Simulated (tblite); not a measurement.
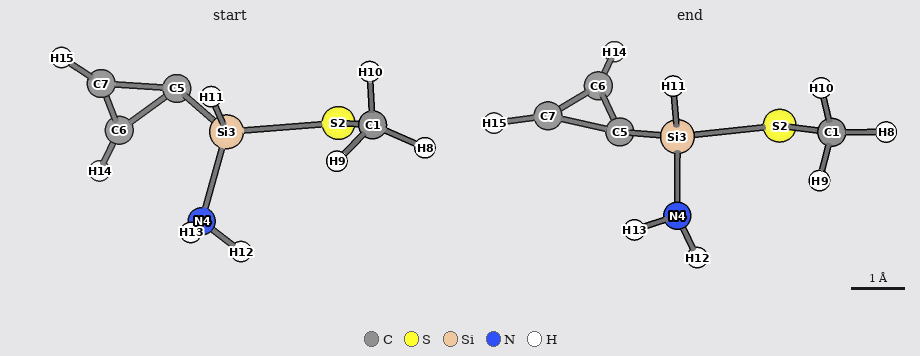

The structure of C$_{4}$H$_{8}$NSSi (multiplicity 2) before (left) and after (right) a relaxation, at one scale.

Style: ball-and-stick. Shown at a tilt.

The calculation used tblite 0.8.0, GFN2-xTB geometry optimisation, gas phase. 

Q: What changed between the two?

A: H14 moves most after the best rigid fit: 2.53 Å. By element the largest moves are H 2.53 Å, N 1.11 Å, C 0.95 Å, Si 0.47 Å, S 0.42 Å. Near-neighbour distances that change, for instance: Si3–N4 1.791 → 1.726 Å, C6–H14 1.110 → 1.062 Å, N4–H12 1.044 → 1.009 Å, C1–H10 1.121 → 1.086 Å. Among the angles between lasting bonds that change: Si3–C5–C7 111.2° → 142.0°, Si3–C5–C6 115.2° → 142.4°, C5–Si3–H11 109.4° → 122.1°. Among other motions, torsion angles change about S2–Si3 by about 25°, C1–S2 by about 20°. After 238 geometry steps the energy has fallen by 80.1 kJ/mol. Cost: 1.5 s on 1 thread of Arm Neoverse V2, with other jobs on the host.
